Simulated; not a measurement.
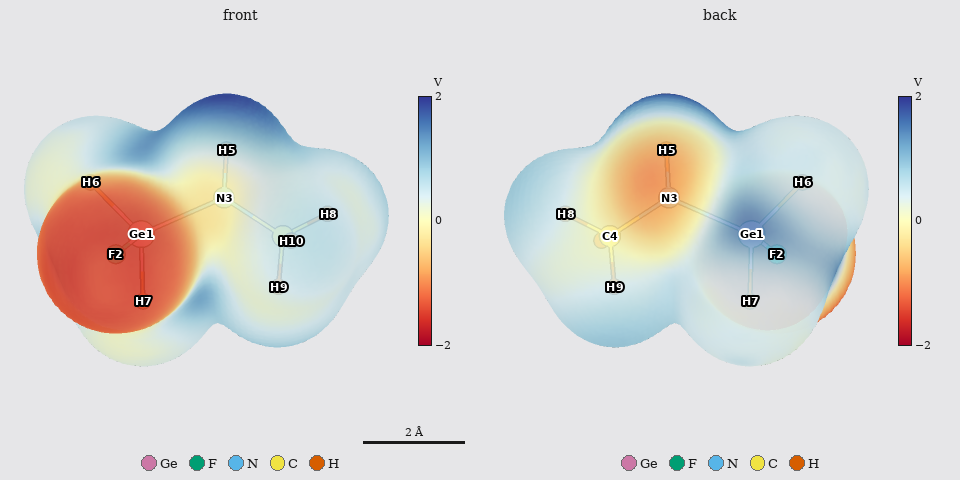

The picture shows: CH₆FGeN. The molecular electrostatic potential painted on the density surface at 0.002 e/bohr³, seen from the front and from behind; the colour scale runs from red (negative) to blue (positive).

The reactant side of a reaction path; geometry: PBE0-D4/def2-TZVP.

The calculation used RKS PBE0-D4/def2-TZVPP.

```xyz
10

Ge   -0.0196   -1.4320    0.1160
F     0.1563   -1.8477   -1.5789
N     0.5064    0.2646    0.4410
C    -0.2213    1.4058   -0.0797
H     1.5045    0.4092    0.4666
H     0.8989   -2.3996    0.8670
H    -1.5226   -1.5495    0.3867
H    -0.0227    2.2940    0.5269
H    -1.2953    1.2121   -0.0218
H     0.0153    1.6433   -1.1238
```

Describe the electrostatic potential map.

Answer. The most negative region (about −1.5 V) lies over F2, the most positive (about +1.8 V) over H5.

Time and hardware: the PBE0-D4/def2-TZVPP run behind this (10 atoms in its input) took 2.5 s on 4 threads of Arm Neoverse V1. The host was shared, so the time is rough. The program was a development build.
